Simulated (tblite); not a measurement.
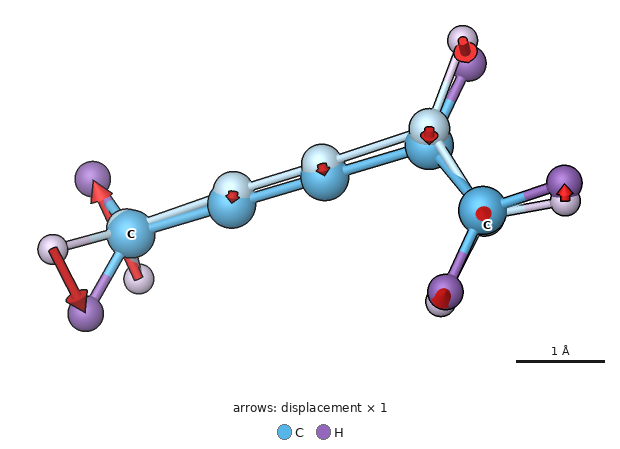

A relaxation of C$_{5}$H$_{5}$ (multiplicity 2). The starting structure is drawn faded, the final one solid; red arrows show the displacements, at their true length. The two geometries are superimposed by the best rigid fit.

The picture is a ball-and-stick view, seen from a free direction.

Method: GFN2-xTB geometry optimisation, gas phase (tblite). 

> What happened in the run?

The atom that moves furthest after the best rigid fit is an H atom (1.26 Å). Largest moves by element: H 1.26 Å, C 0.23 Å. Some distances before and after: C–C 1.451 → 1.335 Å, C–C 1.462 → 1.380 Å, C–C 1.192 → 1.234 Å, C–H 1.095 → 1.077 Å. Bond angles that change, for instance: C–C–C 114.6° → 123.8°, C–C–H 122.3° → 116.2°, C–C–H 115.3° → 121.3°. The energy falls by 0.714 eV in 79 geometry steps. The run took 0.27 s on 1 thread of Arm Neoverse V1, with other jobs on the host.
